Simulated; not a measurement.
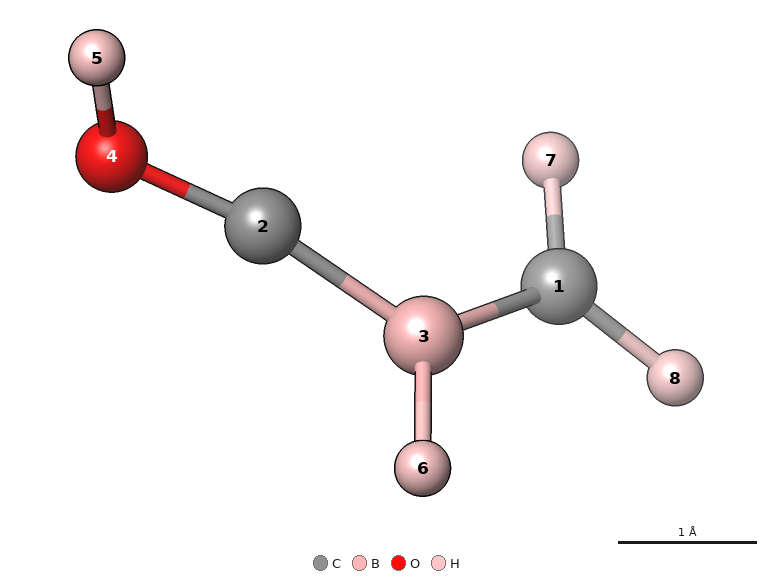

Orthographic view. Depth is shown by fading: the farther an atom, the more it takes the colour of the background. Charge +1, singlet. Computed geometry: PBE-D4/def2-SVP optimisation. No frequency run is at hand to confirm it as a minimum.

Write a Z-matrix (Å, degrees) in the order of the atom numbers, with these reference atoms: 2 to 1; 3 to 2, 1; 4 to 2, 1, 3; 5 to 4, 2, 1; 6 to 3, 2, 5; 7 to 1, 3, 6; 8 to 1, 7, 3.

```
C  
C    1   2.563
B    2   1.440   1    30.0
O    2   1.227   1   154.7   3  -161.8
H    4   1.002   2   119.8   1  -108.3
H    3   1.225   2   109.4   5    73.4
H    1   1.103   3   123.9   6  -177.7
H    1   1.105   7   115.1   3   179.2
```

Run time: the calculation behind this (8 atoms in its input) took 13 s of wall time on 2 threads of Intel Xeon 6975P-C. The host was shared with other jobs. The program was a development build.
